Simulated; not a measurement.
# CH₂ on Nb(110): the two faces of one slab

A Nb(110) slab of 4 atomic planes with 0.25 of a monolayer of CH₂ on its upper face alone (a = 2.867 Å and b = 2.867 Å in the plane at 109.5° for the 1 × 1 cell; the run's own cell, to which the k-points belong, is 2 × 2). Each panel weighs the states by their share in the outer region on that side and the vacuum beyond, unfolded onto the zone of the 1 × 1 surface cell. Calculated with the PBE functional (a plane-wave cutoff of 420 eV and 8 × 8 × 1 k-points). Zero is the Fermi level.

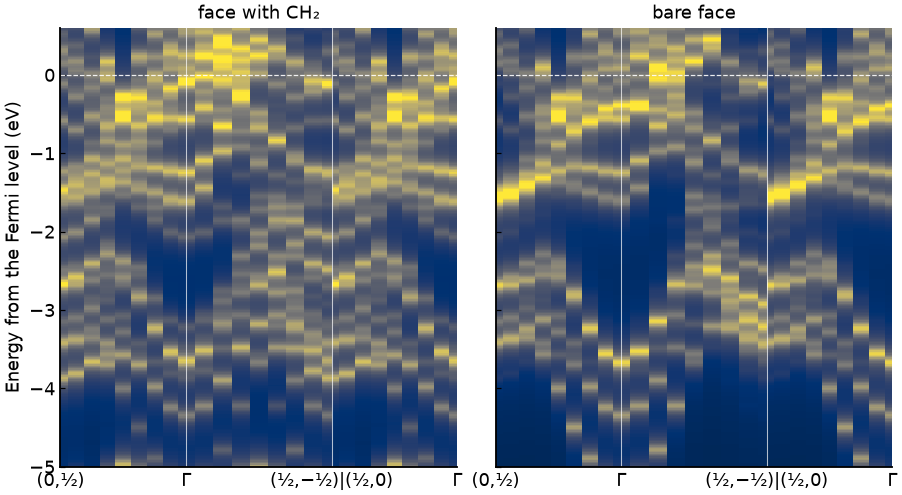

Some levels keep to one side. These, for example, have over 60 % of the weight in the outer layers of one face and under 10 % in those of the other:

| held by | point | energy (eV) | share there (%) | share at the other face (%) |
| --- | --- | --- | --- | --- |
| face with CH₂ | (½,−½) | −2.07 | 84 | 9 |
| face with CH₂ | (0,½) | −3.87 | 78 | 5 |
| face with CH₂ | (½,−½) | −3.87 | 70 | 6 |
| bare face | (0,½) | −1.53 | 88 | 2 |
| bare face | Γ | −0.39 | 87 | 3 |

The region with CH₂ holds one atomic plane of Nb and that of the other face two, so Nb's own bands carry less weight in the former. For comparison, half of the levels shown have more than 25 % of their weight in the outer layers with CH₂ and more than 43 % in those of the other face. In so thin a slab bulk bands appear as separate lines too, which reach both faces. For this picture levels are drawn 120 meV wide (full width at half height); bright means much weight. Labels in brackets are fractions of the surface cell's reciprocal vectors. Each panel has its own colour scale. Spin–orbit coupling is left out.

Cost of the run (SCF, states at listed k-points and DOS, PBE, Nb16H2C, 19 atoms, k-mesh 8×8×1, cutoff 420 eV): 2.7 min of wall time on 8 threads of Arm Neoverse V2, shared host.
